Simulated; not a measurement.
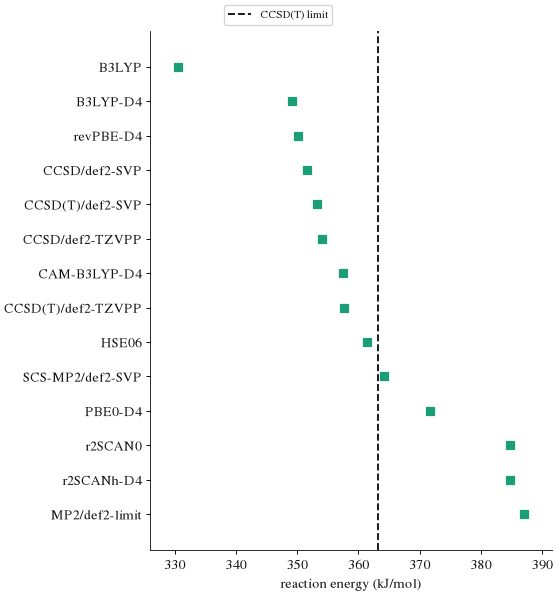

Electronic reaction energy of CH₅FS₂Si (CS[SiH](F)S) → CH₄S₂ (CSS) + SiHF (F[SiH]) [singlet] (SMILES in brackets) at several levels (functionals in def2-TZVPP unless a basis is named), isolated molecules at PBE0-D4 triple-zeta geometries, minima by their frequencies, no zero-point or thermal terms. The line is frozen-core CCSD(T) at the basis limit (MP2 extrapolated from triple and quadruple zeta, plus CCSD(T) less MP2 in a smaller set). No dispersion term is added to B3LYP, HSE06 and r2SCAN0. The distance of CCSD/def2-SVP, CCSD(T)/def2-SVP, CCSD/def2-TZVPP, CCSD(T)/def2-TZVPP and SCS-MP2/def2-SVP to the limit includes basis error. The limit lies 5.5 kJ/mol from CCSD(T)/def2-TZVPP, so the line itself is uncertain by a part of that.

Which level comes closest to the line (CCSD(T) limit), and which misses most?

Closest SCS-MP2/def2-SVP (364.2 kJ/mol), against 363.1 kJ/mol; farthest B3LYP (330.6 kJ/mol).

Give the values.

```tsv
level	kJ/mol	less CCSD(T) limit
B3LYP	330.6	−32.6
B3LYP-D4	349.1	−14.0
revPBE-D4	350.1	−13.0
CCSD/def2-SVP	351.6	−11.6
CCSD(T)/def2-SVP	353.3	−9.9
CCSD/def2-TZVPP	354.1	−9.0
CAM-B3LYP-D4	357.5	−5.7
CCSD(T)/def2-TZVPP	357.6	−5.5
HSE06	361.4	−1.7
SCS-MP2/def2-SVP	364.2	1.0
PBE0-D4	371.6	8.5
r2SCAN0	384.8	21.6
r2SCANh-D4	384.8	21.7
MP2/def2-limit	387.1	23.9
CCSD(T) limit	363.1	0.0
```

Note: one conformer of each flexible molecule.
